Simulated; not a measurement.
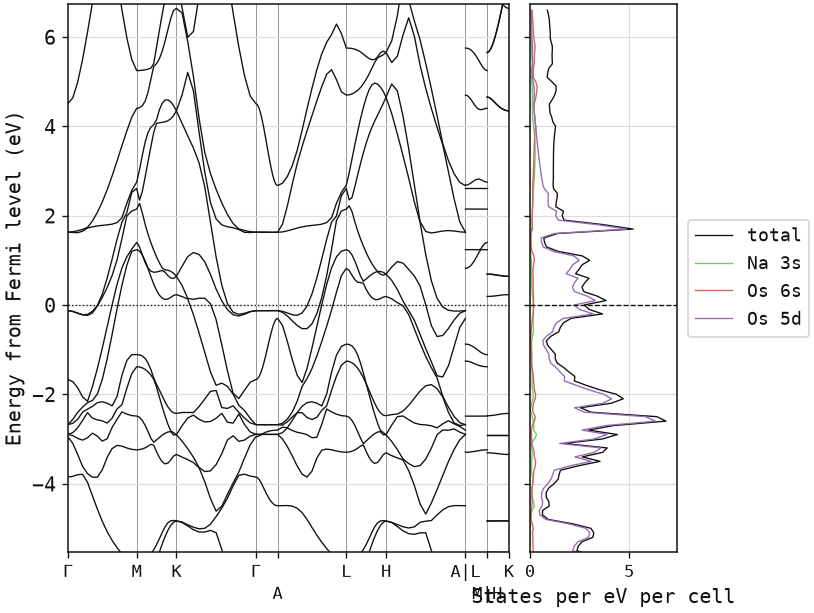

Band structure and density of states. Energies are counted from the Fermi level. The partial curves are projected on Löwdin-orthogonalised atomic shells.

System: NaOs₂, space group P-3m1, 3 atoms in the cell.

Level of theory: DFT PBE, scalar-relativistic, plane waves, PAW, no spin polarisation, 18×18×6 k mesh, 420 eV cutoff, Gaussian smearing of 0.1 eV.

> Metal, semiconductor or insulator?

A metal: 4 bands cross the Fermi level along this path.

> Which states dominate at the Fermi level?

By projected weight, the states within 0.3 eV of the Fermi level are Os 5d (90 %).

The structure is an invented one, so it need not be a known or stable phase. Spin-orbit coupling is left out, which matters for Os.

Timing: the PBE single point behind this (3 atoms in its input) needed 55 s of wall time on one thread of Arm Neoverse V1, with a peak memory of 0.56 GiB. The host was shared, so the time is rough. The program was a development build.
